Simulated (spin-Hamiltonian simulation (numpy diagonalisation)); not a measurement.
# Muon spin polarisation beside ¹H nuclei

Without an applied field, a muon's spin precesses in the fields of nearby nuclear moments. The curve is computed for a muon at rest with one ¹H nucleus 0.99 Å away, averaged over a powder.

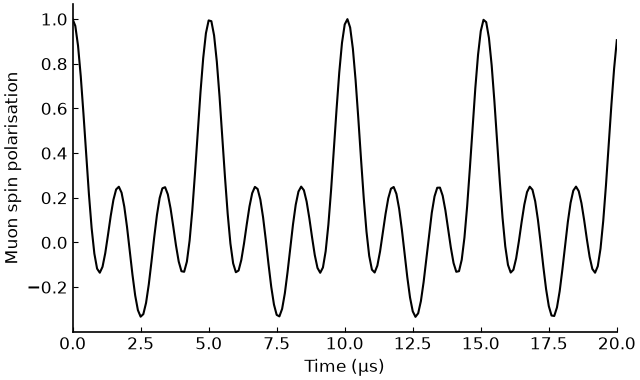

The polarisation first falls to −0.14 at 1.0 µs. Three frequencies in the ratio 1 : 2 : 3 make up the signal, 0.198, 0.396 and 0.595 MHz. The middle one is the dipolar frequency (μ₀/4π) h γ_μ γ_n / r³ with both γ in Hz/T, so the distance follows from it: 0.99 Å. For this arrangement of nuclei a share of 0.17 doesn't oscillate.
